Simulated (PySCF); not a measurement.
**CH₆BFGe: core binding energies at several levels of theory**

How much do the core binding energies of CH₆BFGe (`C[B](F)[GeH3]`) depend on the level of theory, and what does each level cost?

The runs use PySCF 2.14.0, with density-fitted response routines of our own; the level of theory stands in each step. All values are computed, except where a source is named. Atoms are numbered from 0 throughout.

### 1 Starting geometry

10 atoms, charge 0, multiplicity 1; geometry from: GFN2-xTB. The atoms were then displaced at random by about 0.01 Å, so the start is not that level's minimum.

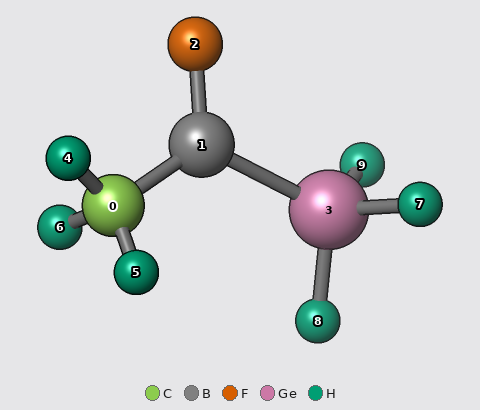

As it starts; carbon green, boron grey, fluorine orange, germanium pink, hydrogen teal, atoms numbered; sticks join atoms by distance.

### 2 Optimising the geometry at PBE0-D3(BJ)/def2-SVP

What the job is given:

```
{"job": {"xc": "PBE0", "basis": "def2-SVP", "d3": "d3bj", "grid": 1, "shake": 0.01, "kind": "geom"}, "charge": 0, "multiplicity": 1}
C     -1.591050    -0.122440     0.131930
B     -0.267650     0.630730    -0.203220
F     -0.337450     1.874760    -0.655700
Ge     1.615600    -0.188940    -0.022330
H     -2.433470     0.577460     0.338390
H     -1.516940    -0.802170     0.944370
H     -1.902130    -0.682190    -0.744880
H      2.340800     0.251390     1.198460
H      1.606910    -1.676690     0.106020
H      2.535810     0.117180    -1.114080
```

Command:

```console
$ OMP_NUM_THREADS=1 python probes_run.py task.json out
```

This one command runs all jobs of the session in turn.

The program printed:

```text
step   0  E = -2242.62513380  max force = 0.031966
step   1  E = -2242.63157652  max force = 0.007150
step   2  E = -2242.63208272  max force = 0.001354
step   3  E = -2242.63209741  max force = 0.000273
optimisation converged
```

It took 15 s on 1 thread of Arm Neoverse V1, shared host; peak memory 0.42 GiB.

Relaxation path:

| step | energy from step 0 (eV) | largest force component (eV/Å) |
| --- | --- | --- |
| 0 | 0.0000 | 1.6438 |
| 1 | -0.1753 | 0.3677 |
| 2 | -0.1891 | 0.0696 |
| 3 | -0.1895 | 0.0140 |

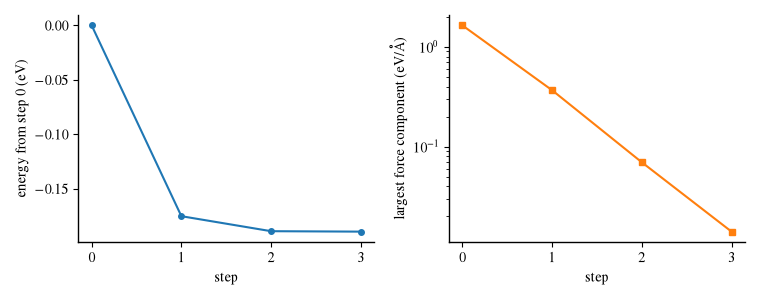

Energy and force, step by step.

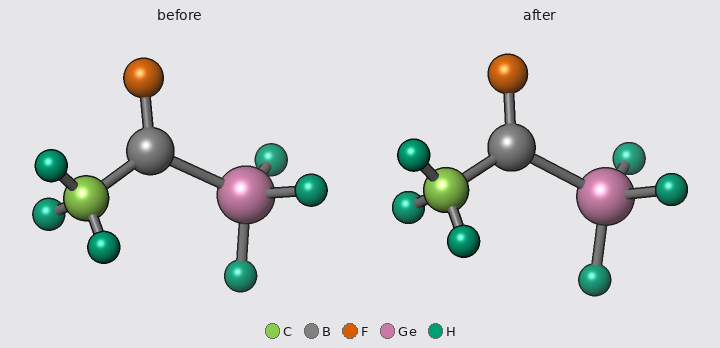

Before and after, at one scale.

Close pairs (by a distance rule), those that changed most:

| bond | before (Å) | after (Å) | change (Å) |
| --- | --- | --- | --- |
| Ge3–H9 | 1.460 | 1.541 | +0.081 |
| Ge3–H7 | 1.487 | 1.544 | +0.058 |
| Ge3–H8 | 1.493 | 1.542 | +0.049 |
| C0–H5 | 1.062 | 1.100 | +0.038 |
| B1–Ge3 | 2.062 | 2.087 | +0.025 |
| C0–H6 | 1.086 | 1.107 | +0.021 |
| C0–H4 | 1.115 | 1.101 | -0.014 |
| B1–F2 | 1.326 | 1.329 | +0.004 |

The end geometry stands in the next job.

| at the end point | value |
| --- | --- |
| point group (found at 0.08 Å tolerance) | C1 |
| rotational constants (GHz, main isotopes) | 8.101, 2.347, 1.883 |
| dipole moment (D) | 1.42 |

### 3 X-ray photoelectron lines: SCAN, X2C

What the job is given:

```
{"job": {"kind": "xps"}, "charge": 0, "multiplicity": 1}
C     -1.815536    -0.325886     0.132115
B     -0.448590     0.333337    -0.225000
F     -0.449006     1.575302    -0.698679
Ge     1.415890    -0.586879    -0.049912
H     -2.607333     0.413288     0.328566
H     -1.747965    -1.040834     0.964961
H     -2.125346    -0.914962    -0.752536
H      2.125867    -0.087050     1.227357
H      1.310181    -2.120763     0.065419
H      2.340901    -0.256823    -1.237717
```

Level: delta-SCF UKS SCAN, pcX-2 on the ionised atom, pcseg-1 elsewhere, spin-free X2C.

The program printed:

```text
ground state, core basis on atom 0 (C), 130 functions
  cycle   1  E = -2260.39324144  |g| = 5.30e-01
  cycle   2  E = -2260.31361088  |g| = 8.57e-01
  cycle   3  E = -2260.44703102  |g| = 1.36e-01
  cycle   4  E = -2260.45038029  |g| = 3.08e-02
  cycle   5  E = -2260.45058996  |g| = 3.75e-03
  cycle   6  E = -2260.45059424  |g| = 2.07e-03
  cycle   7  E = -2260.45059583  |g| = 5.34e-04
  cycle   8  E = -2260.45059351  |g| = 1.02e-04
  E(ground) = -2260.57784576 Eh
hole in C 1s of atom 0
  cycle   1  E = -2249.21584722  |g| = 1.50e+00
  cycle   2  E = -2248.71650370  |g| = 1.69e+00
  cycle   3  E = -2249.72498836  |g| = 3.51e-01
  cycle   4  E = -2249.74615676  |g| = 2.82e-01
  cycle   5  E = -2249.77223116  |g| = 4.40e-02
  cycle   6  E = -2249.77280816  |g| = 1.28e-02
  cycle   7  E = -2249.77289716  |g| = 5.01e-03
  cycle   8  E = -2249.77291339  |g| = 1.26e-03
  cycle   9  E = -2249.77291776  |g| = 6.60e-04
  cycle  10  E = -2249.77291588  |g| = 2.06e-04
  E(ion) = -2249.89925112 Eh   <S^2> = 0.7662   hole on atom = 1.000   binding energy = 290.579 eV
ground state, core basis on atom 1 (B), 130 functions
  cycle   1  E = -2260.44781594  |g| = 5.36e-02
  cycle   2  E = -2260.44751028  |g| = 5.12e-02
  cycle   3  E = -2260.44797361  |g| = 2.36e-02
  cycle   4  E = -2260.44806052  |g| = 7.01e-03
  cycle   5  E = -2260.44807234  |g| = 4.66e-04
  E(ground) = -2260.57757116 Eh
hole in B 1s of atom 1
  cycle   1  E = -2252.77187766  |g| = 1.16e+00
  cycle   2  E = -2250.60129259  |g| = 2.02e+00
  cycle   3  E = -2253.03521540  |g| = 4.33e-01
  cycle   4  E = -2253.16319084  |g| = 1.87e-01
  cycle   5  E = -2253.17395812  |g| = 1.51e-01
  cycle   6  E = -2253.18153729  |g| = 2.88e-02
  cycle   7  E = -2253.18181929  |g| = 1.23e-02
  cycle   8  E = -2253.18190761  |g| = 3.27e-03
  cycle   9  E = -2253.18191824  |g| = 9.92e-04
  cycle  10  E = -2253.18192040  |g| = 4.75e-04
  E(ion) = -2253.31299232 Eh   <S^2> = 0.7779   hole on atom = 1.000   binding energy = 197.679 eV
ground state, core basis on atom 2 (F), 130 functions
  cycle   1  E = -2260.49538468  |g| = 1.27e-01
  cycle   2  E = -2260.49410275  |g| = 1.14e-01
  cycle   3  E = -2260.49523148  |g| = 6.75e-02
  cycle   4  E = -2260.49584008  |g| = 2.32e-03
  cycle   5  E = -2260.49584122  |g| = 6.27e-04
  cycle   6  E = -2260.49584427  |g| = 7.30e-05
  E(ground) = -2260.62554391 Eh
hole in F 1s of atom 2
  cycle   1  E = -2234.12575804  |g| = 2.58e+00
  cycle   2  E = -2233.98359799  |g| = 2.14e+00
  cycle   3  E = -2234.95725481  |g| = 3.50e-01
  cycle   4  E = -2234.98144725  |g| = 2.32e-01
  cycle   5  E = -2235.01936909  |g| = 3.41e-02
  cycle   6  E = -2235.02006622  |g| = 1.15e-02
  cycle   7  E = -2235.02015546  |g| = 2.65e-03
  cycle   8  E = -2235.02015880  |g| = 1.10e-03
  cycle   9  E = -2235.02015761  |g| = 2.91e-04
  E(ion) = -2235.15770170 Eh   <S^2> = 0.7565   hole on atom = 1.000   binding energy = 693.015 eV
```

It took 12 s on 1 thread of Arm Neoverse V1, shared host; peak memory 0.42 GiB.

Binding energies by hole, beside the orbital energy of the ground state; the difference holds orbital relaxation and, for a density functional, its self-interaction error:

| hole | stands for | environment | ΔSCF (eV) | −ε (eV) | ⟨S²⟩ |
| --- | --- | --- | --- | --- | --- |
| C1s on C0 | C0 | methyl carbon bonded to B | 290.58 | 273.4 | 0.766 |
| B1s on B1 | B1 | boron bonded to C, F, Ge | 197.68 | 182.0 | 0.778 |
| F1s on F2 | F2 | fluorine bonded to B | 693.02 | 667.1 | 0.757 |

### 4 Core holes by ΔSCF: B3LYP, X2C

The job, as its differences from that of step 3:

```diff
@@ -1,2 +1,2 @@
-{"job": {"kind": "xps"}, "charge": 0, "multiplicity": 1}
+{"job": {"kind": "xps", "xc": "B3LYP"}, "charge": 0, "multiplicity": 1}
 C     -1.815536    -0.325886     0.132115
```

Level: delta-SCF UKS B3LYP, pcX-2 on the ionised atom, pcseg-1 elsewhere, spin-free X2C.

The program printed:

```text
ground state, core basis on atom 0 (C), 130 functions
  cycle   1  E = -2260.55062553  |g| = 4.94e-01
  cycle   2  E = -2260.50329671  |g| = 7.30e-01
  cycle   3  E = -2260.59897377  |g| = 8.84e-02
  cycle   4  E = -2260.60037001  |g| = 2.50e-02
  cycle   5  E = -2260.60050790  |g| = 2.23e-03
  cycle   6  E = -2260.60050787  |g| = 7.31e-04
  cycle   7  E = -2260.60050918  |g| = 1.65e-04
  E(ground) = -2260.60395758 Eh
hole in C 1s of atom 0
  cycle   1  E = -2249.36833569  |g| = 1.51e+00
  cycle   2  E = -2248.98874669  |g| = 1.62e+00
  cycle   3  E = -2249.88866267  |g| = 2.76e-01
  cycle   4  E = -2249.90777347  |g| = 1.77e-01
  cycle   5  E = -2249.91786402  |g| = 2.20e-02
  cycle   6  E = -2249.91805411  |g| = 3.91e-03
  cycle   7  E = -2249.91806432  |g| = 1.40e-03
  cycle   8  E = -2249.91806615  |g| = 4.89e-04
  E(ion) = -2249.92147661 Eh   <S^2> = 0.7590   hole on atom = 1.000   binding energy = 290.685 eV
ground state, core basis on atom 1 (B), 130 functions
  cycle   1  E = -2260.60001632  |g| = 3.49e-02
  cycle   2  E = -2260.60000100  |g| = 2.07e-02
  cycle   3  E = -2260.60004762  |g| = 1.49e-02
  cycle   4  E = -2260.60008526  |g| = 2.67e-03
  cycle   5  E = -2260.60008754  |g| = 1.85e-04
  E(ground) = -2260.60356390 Eh
hole in B 1s of atom 1
  cycle   1  E = -2252.90998396  |g| = 1.17e+00
  cycle   2  E = -2250.97917989  |g| = 1.93e+00
  cycle   3  E = -2253.19213698  |g| = 4.19e-01
  cycle   4  E = -2253.31958351  |g| = 1.03e-01
  cycle   5  E = -2253.32139317  |g| = 9.47e-02
  cycle   6  E = -2253.32424701  |g| = 1.97e-02
  cycle   7  E = -2253.32439522  |g| = 5.44e-03
  cycle   8  E = -2253.32441188  |g| = 1.57e-03
  cycle   9  E = -2253.32441332  |g| = 4.63e-04
  E(ion) = -2253.32789672 Eh   <S^2> = 0.7610   hole on atom = 1.000   binding energy = 197.981 eV
ground state, core basis on atom 2 (F), 130 functions
  cycle   1  E = -2260.65175571  |g| = 8.60e-02
  cycle   2  E = -2260.65144633  |g| = 6.13e-02
  cycle   3  E = -2260.65175183  |g| = 3.99e-02
  cycle   4  E = -2260.65196800  |g| = 2.81e-03
  cycle   5  E = -2260.65196877  |g| = 3.50e-04
  E(ground) = -2260.65491287 Eh
hole in F 1s of atom 2
  cycle   1  E = -2234.29204805  |g| = 2.60e+00
  cycle   2  E = -2234.30936236  |g| = 2.09e+00
  cycle   3  E = -2235.17077350  |g| = 2.64e-01
  cycle   4  E = -2235.18613411  |g| = 1.16e-01
  cycle   5  E = -2235.19452890  |g| = 1.50e-02
  cycle   6  E = -2235.19464096  |g| = 3.89e-03
  cycle   7  E = -2235.19465042  |g| = 7.12e-04
  cycle   8  E = -2235.19464970  |g| = 3.35e-04
  E(ion) = -2235.19784438 Eh   <S^2> = 0.7544   hole on atom = 1.000   binding energy = 692.722 eV
```

Run time: 15 s. Hardware: 1 thread of Arm Neoverse V1, shared host; peak memory 0.51 GiB.

The holes in one table. −ε is the ground-state orbital energy:

| hole | stands for | environment | ΔSCF (eV) | −ε (eV) | ⟨S²⟩ |
| --- | --- | --- | --- | --- | --- |
| C1s on C0 | C0 | methyl carbon bonded to B | 290.69 | 276.7 | 0.759 |
| B1s on B1 | B1 | boron bonded to C, F, Ge | 197.98 | 185.5 | 0.761 |
| F1s on F2 | F2 | fluorine bonded to B | 692.72 | 672.6 | 0.754 |

### 5 Core holes by ΔSCF: PBE0, X2C

The job, as its differences from that of step 4:

```diff
@@ -1,2 +1,2 @@
-{"job": {"kind": "xps", "xc": "B3LYP"}, "charge": 0, "multiplicity": 1}
+{"job": {"kind": "xps", "xc": "PBE0"}, "charge": 0, "multiplicity": 1}
 C     -1.815536    -0.325886     0.132115
```

Method: delta-SCF UKS PBE0, pcX-2 on the ionised atom, pcseg-1 elsewhere, spin-free X2C.

The program printed:

```text
ground state, core basis on atom 0 (C), 130 functions
  cycle   1  E = -2260.04746178  |g| = 4.45e-01
  cycle   2  E = -2260.02092420  |g| = 6.11e-01
  cycle   3  E = -2260.08713656  |g| = 7.06e-02
  cycle   4  E = -2260.08801156  |g| = 2.18e-02
  cycle   5  E = -2260.08811835  |g| = 1.82e-03
  cycle   6  E = -2260.08811900  |g| = 4.78e-04
  E(ground) = -2260.09080908 Eh
hole in C 1s of atom 0
  cycle   1  E = -2248.87716808  |g| = 1.51e+00
  cycle   2  E = -2248.62322316  |g| = 1.50e+00
  cycle   3  E = -2249.40022676  |g| = 2.59e-01
  cycle   4  E = -2249.41880694  |g| = 1.50e-01
  cycle   5  E = -2249.42612638  |g| = 1.87e-02
  cycle   6  E = -2249.42626574  |g| = 3.36e-03
  cycle   7  E = -2249.42627565  |g| = 1.40e-03
  cycle   8  E = -2249.42627780  |g| = 4.71e-04
  E(ion) = -2249.42892337 Eh   <S^2> = 0.7617   hole on atom = 1.000   binding energy = 290.125 eV
ground state, core basis on atom 1 (B), 130 functions
  cycle   1  E = -2260.08827398  |g| = 4.71e-02
  cycle   2  E = -2260.08827541  |g| = 1.81e-02
  cycle   3  E = -2260.08829428  |g| = 1.62e-02
  cycle   4  E = -2260.08834338  |g| = 2.56e-03
  cycle   5  E = -2260.08834397  |g| = 1.65e-04
  E(ground) = -2260.09106903 Eh
hole in B 1s of atom 1
  cycle   1  E = -2252.42253228  |g| = 1.17e+00
  cycle   2  E = -2250.70469183  |g| = 1.83e+00
  cycle   3  E = -2252.70600608  |g| = 4.14e-01
  cycle   4  E = -2252.83164837  |g| = 8.68e-02
  cycle   5  E = -2252.83277642  |g| = 7.97e-02
  cycle   6  E = -2252.83481174  |g| = 1.78e-02
  cycle   7  E = -2252.83493467  |g| = 4.85e-03
  cycle   8  E = -2252.83494924  |g| = 1.58e-03
  cycle   9  E = -2252.83495196  |g| = 5.61e-04
  cycle  10  E = -2252.83495288  |g| = 2.23e-04
  E(ion) = -2252.83769170 Eh   <S^2> = 0.7675   hole on atom = 1.000   binding energy = 197.374 eV
ground state, core basis on atom 2 (F), 130 functions
  cycle   1  E = -2260.14021935  |g| = 1.12e-01
  cycle   2  E = -2260.14002545  |g| = 5.16e-02
  cycle   3  E = -2260.14005447  |g| = 4.99e-02
  cycle   4  E = -2260.14039847  |g| = 1.76e-03
  cycle   5  E = -2260.14039964  |g| = 3.19e-04
  E(ground) = -2260.14269555 Eh
hole in F 1s of atom 2
  cycle   1  E = -2233.79999292  |g| = 2.60e+00
  cycle   2  E = -2233.92242148  |g| = 1.98e+00
  cycle   3  E = -2234.68813733  |g| = 2.35e-01
  cycle   4  E = -2234.70081985  |g| = 9.05e-02
  cycle   5  E = -2234.70570631  |g| = 1.24e-02
  cycle   6  E = -2234.70578103  |g| = 3.01e-03
  cycle   7  E = -2234.70578708  |g| = 6.33e-04
  cycle   8  E = -2234.70578748  |g| = 2.73e-04
  E(ion) = -2234.70833553 Eh   <S^2> = 0.7550   hole on atom = 1.000   binding energy = 692.104 eV
```

Run time: 14 s. Hardware: 1 thread of Arm Neoverse V1, shared host; peak memory 0.5 GiB.

Binding energies by hole, beside the orbital energy of the ground state; the difference holds orbital relaxation and, for a density functional, its self-interaction error:

| hole | stands for | environment | ΔSCF (eV) | −ε (eV) | ⟨S²⟩ |
| --- | --- | --- | --- | --- | --- |
| C1s on C0 | C0 | methyl carbon bonded to B | 290.12 | 278.1 | 0.762 |
| B1s on B1 | B1 | boron bonded to C, F, Ge | 197.37 | 186.5 | 0.767 |
| F1s on F2 | F2 | fluorine bonded to B | 692.10 | 675.0 | 0.755 |

### 6 Core holes by ΔSCF: PBE, X2C

The job, as its differences from that of step 5:

```diff
@@ -1,2 +1,2 @@
-{"job": {"kind": "xps", "xc": "PBE0"}, "charge": 0, "multiplicity": 1}
+{"job": {"kind": "xps", "xc": "PBE"}, "charge": 0, "multiplicity": 1}
 C     -1.815536    -0.325886     0.132115
```

Level: delta-SCF UKS PBE, pcX-2 on the ionised atom, pcseg-1 elsewhere, spin-free X2C.

The program printed:

```text
ground state, core basis on atom 0 (C), 130 functions
  cycle   1  E = -2259.96643727  |g| = 5.30e-01
  cycle   2  E = -2259.85736111  |g| = 9.10e-01
  cycle   3  E = -2260.02477485  |g| = 1.41e-01
  cycle   4  E = -2260.02828988  |g| = 4.18e-02
  cycle   5  E = -2260.02866711  |g| = 4.34e-03
  cycle   6  E = -2260.02867352  |g| = 1.99e-03
  cycle   7  E = -2260.02867531  |g| = 4.43e-04
  E(ground) = -2260.03246732 Eh
hole in C 1s of atom 0
  cycle   1  E = -2248.82896690  |g| = 1.52e+00
  cycle   2  E = -2248.00618752  |g| = 1.92e+00
  cycle   3  E = -2249.31560419  |g| = 3.89e-01
  cycle   4  E = -2249.33361835  |g| = 3.63e-01
  cycle   5  E = -2249.37932016  |g| = 5.33e-02
  cycle   6  E = -2249.38039880  |g| = 1.83e-02
  cycle   7  E = -2249.38062369  |g| = 3.16e-03
  cycle   8  E = -2249.38062979  |g| = 1.02e-03
  cycle   9  E = -2249.38063052  |g| = 2.07e-04
  E(ion) = -2249.38436477 Eh   <S^2> = 0.7598   hole on atom = 1.000   binding energy = 289.750 eV
ground state, core basis on atom 1 (B), 130 functions
  cycle   1  E = -2260.02797986  |g| = 5.78e-02
  cycle   2  E = -2260.02786847  |g| = 2.96e-02
  cycle   3  E = -2260.02783497  |g| = 3.47e-02
  cycle   4  E = -2260.02805347  |g| = 6.10e-03
  cycle   5  E = -2260.02806163  |g| = 4.18e-04
  E(ground) = -2260.03186794 Eh
hole in B 1s of atom 1
  cycle   1  E = -2252.37654096  |g| = 1.18e+00
  cycle   2  E = -2249.82906401  |g| = 2.21e+00
  cycle   3  E = -2252.64747986  |g| = 4.34e-01
  cycle   4  E = -2252.72988236  |g| = 3.17e-01
  cycle   5  E = -2252.78356412  |g| = 1.81e-01
  cycle   6  E = -2252.79460387  |g| = 4.69e-02
  cycle   7  E = -2252.79551503  |g| = 1.98e-02
  cycle   8  E = -2252.79578080  |g| = 2.63e-03
  cycle   9  E = -2252.79578454  |g| = 8.31e-04
  cycle  10  E = -2252.79578285  |g| = 2.81e-04
  E(ion) = -2252.79960880 Eh   <S^2> = 0.7721   hole on atom = 1.000   binding energy = 196.800 eV
ground state, core basis on atom 2 (F), 130 functions
  cycle   1  E = -2260.07953420  |g| = 1.41e-01
  cycle   2  E = -2260.07848196  |g| = 9.61e-02
  cycle   3  E = -2260.07840512  |g| = 9.95e-02
  cycle   4  E = -2260.07983654  |g| = 5.68e-03
  cycle   5  E = -2260.07984560  |g| = 9.04e-04
  cycle   6  E = -2260.07984800  |g| = 1.82e-04
  E(ground) = -2260.08306136 Eh
hole in F 1s of atom 2
  cycle   1  E = -2233.74289011  |g| = 2.62e+00
  cycle   2  E = -2233.22004444  |g| = 2.43e+00
  cycle   3  E = -2234.51610336  |g| = 4.73e-01
  cycle   4  E = -2234.51321141  |g| = 4.38e-01
  cycle   5  E = -2234.65244549  |g| = 5.10e-02
  cycle   6  E = -2234.65367900  |g| = 3.06e-02
  cycle   7  E = -2234.65437476  |g| = 6.07e-03
  cycle   8  E = -2234.65439287  |g| = 1.77e-03
  cycle   9  E = -2234.65439413  |g| = 1.63e-04
  E(ion) = -2234.65795512 Eh   <S^2> = 0.7540   hole on atom = 1.000   binding energy = 691.852 eV
```

Run time: 7.7 s. Hardware: 1 thread of Arm Neoverse V1, shared host; peak memory 0.5 GiB.

Binding energies by hole, beside the orbital energy of the ground state; the difference holds orbital relaxation and, for a density functional, its self-interaction error:

| hole | stands for | environment | ΔSCF (eV) | −ε (eV) | ⟨S²⟩ |
| --- | --- | --- | --- | --- | --- |
| C1s on C0 | C0 | methyl carbon bonded to B | 289.75 | 268.9 | 0.760 |
| B1s on B1 | B1 | boron bonded to C, F, Ge | 196.80 | 178.8 | 0.772 |
| F1s on F2 | F2 | fluorine bonded to B | 691.85 | 661.0 | 0.754 |

### 7 X-ray photoelectron lines: HF, X2C

The job, as its differences from that of step 6:

```diff
@@ -1,2 +1,2 @@
-{"job": {"kind": "xps", "xc": "PBE"}, "charge": 0, "multiplicity": 1}
+{"job": {"kind": "xps", "xc": "HF"}, "charge": 0, "multiplicity": 1}
 C     -1.815536    -0.325886     0.132115
```

Level: delta-SCF UKS HF, pcX-2 on the ionised atom, pcseg-1 elsewhere, spin-free X2C.

The program printed:

```text
ground state, core basis on atom 0 (C), 130 functions
  cycle   1  E = -2257.86556423  |g| = 4.63e-01
  cycle   2  E = -2257.91810009  |g| = 2.49e-01
  cycle   3  E = -2257.92941791  |g| = 5.72e-02
  cycle   4  E = -2257.93060513  |g| = 9.34e-03
  cycle   5  E = -2257.93065164  |g| = 2.17e-03
  cycle   6  E = -2257.93065463  |g| = 4.56e-04
  E(ground) = -2257.93065463 Eh
hole in C 1s of atom 0
  cycle   1  E = -2246.71071846  |g| = 1.49e+00
  cycle   2  E = -2247.08505257  |g| = 7.19e-01
  cycle   3  E = -2247.25219408  |g| = 9.72e-02
  cycle   4  E = -2247.25592847  |g| = 2.43e-02
  cycle   5  E = -2247.25636360  |g| = 1.51e-02
  cycle   6  E = -2247.25673239  |g| = 7.34e-03
  cycle   7  E = -2247.25686560  |g| = 1.83e-03
  cycle   8  E = -2247.25687271  |g| = 4.82e-04
  E(ion) = -2247.25687271 Eh   <S^2> = 0.7811   hole on atom = 1.000   binding energy = 290.448 eV
ground state, core basis on atom 1 (B), 130 functions
  cycle   1  E = -2257.93264649  |g| = 3.16e-02
  cycle   2  E = -2257.93280458  |g| = 6.03e-03
  cycle   3  E = -2257.93281178  |g| = 2.90e-03
  cycle   4  E = -2257.93281332  |g| = 4.60e-04
  E(ground) = -2257.93281332 Eh
hole in B 1s of atom 1
  cycle   1  E = -2250.25893398  |g| = 1.15e+00
  cycle   2  E = -2250.53697811  |g| = 5.15e-01
  cycle   3  E = -2250.64902741  |g| = 1.45e-01
  cycle   4  E = -2250.65790866  |g| = 4.00e-02
  cycle   5  E = -2250.65890322  |g| = 1.44e-02
  cycle   6  E = -2250.65927197  |g| = 6.16e-03
  cycle   7  E = -2250.65934860  |g| = 3.03e-03
  cycle   8  E = -2250.65936835  |g| = 1.34e-03
  cycle   9  E = -2250.65937306  |g| = 3.90e-04
  E(ion) = -2250.65937306 Eh   <S^2> = 0.7752   hole on atom = 1.000   binding energy = 197.920 eV
ground state, core basis on atom 2 (F), 130 functions
  cycle   1  E = -2257.98690907  |g| = 3.83e-02
  cycle   2  E = -2257.98700813  |g| = 7.77e-03
  cycle   3  E = -2257.98701627  |g| = 4.29e-03
  cycle   4  E = -2257.98701878  |g| = 5.46e-04
  cycle   5  E = -2257.98701894  |g| = 1.54e-04
  E(ground) = -2257.98701894 Eh
hole in F 1s of atom 2
  cycle   1  E = -2231.65922562  |g| = 2.56e+00
  cycle   2  E = -2232.33719155  |g| = 1.15e+00
  cycle   3  E = -2232.54814634  |g| = 7.87e-02
  cycle   4  E = -2232.54971550  |g| = 1.66e-02
  cycle   5  E = -2232.54989356  |g| = 6.96e-03
  cycle   6  E = -2232.54992795  |g| = 1.82e-03
  cycle   7  E = -2232.54993052  |g| = 4.56e-04
  E(ion) = -2232.54993052 Eh   <S^2> = 0.7605   hole on atom = 1.000   binding energy = 692.178 eV
```

It took 8.7 s on 1 thread of Arm Neoverse V1, shared host; peak memory 0.5 GiB.

Binding energies by hole, beside the orbital energy of the ground state; the difference holds orbital relaxation and, for a density functional, its self-interaction error:

| hole | stands for | environment | ΔSCF (eV) | −ε (eV) | ⟨S²⟩ |
| --- | --- | --- | --- | --- | --- |
| C1s on C0 | C0 | methyl carbon bonded to B | 290.45 | 305.3 | 0.781 |
| B1s on B1 | B1 | boron bonded to C, F, Ge | 197.92 | 208.8 | 0.775 |
| F1s on F2 | F2 | fluorine bonded to B | 692.18 | 716.4 | 0.761 |

[end of part 1 of 2]
